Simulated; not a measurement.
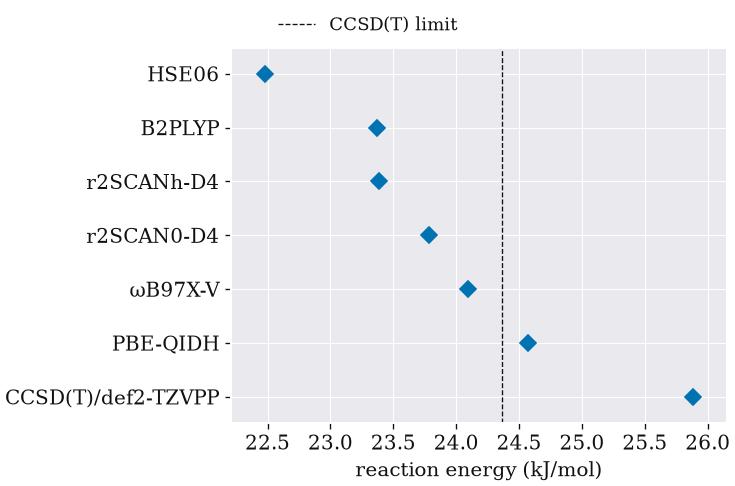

Electronic reaction energy of CH₇AlOSi ([CH3][AlH][O][SiH3]) + BH₃O (BO) → CH₆AlBO (B[O][AlH][CH3]) + SiH₄O (O[SiH3]) (SMILES in brackets) at several levels (functionals in def2-TZVPP unless a basis is named), isolated molecules at PBE0-D4 triple-zeta geometries, minima by their frequencies, no zero-point or thermal terms. The line is frozen-core CCSD(T) at the basis limit (MP2 extrapolated from triple and quadruple zeta, plus CCSD(T) less MP2 in a smaller set). B2PLYP and PBE-QIDH hold a correlation term that converges slowly with the basis, so part of the distance to the limit is basis error. No dispersion term is added to HSE06, B2PLYP and PBE-QIDH. The distance of CCSD(T)/def2-TZVPP to the limit includes basis error.

**Which level comes closest to the line (CCSD(T) limit), and which misses most?**

Closest PBE-QIDH (24.6 kJ/mol), against 24.4 kJ/mol; farthest HSE06 (22.5 kJ/mol).

**What do zero-point energy and temperature add?**

Zero-point change −3.2 kJ/mol; at 298.15 K and 1 bar the CCSD(T) limit plus thermal terms gives an enthalpy of reaction of 21.1 and a free energy of 26.4 kJ/mol (harmonic PBE0-D4 modes, ideal gas).

Note: one conformer of each flexible molecule.
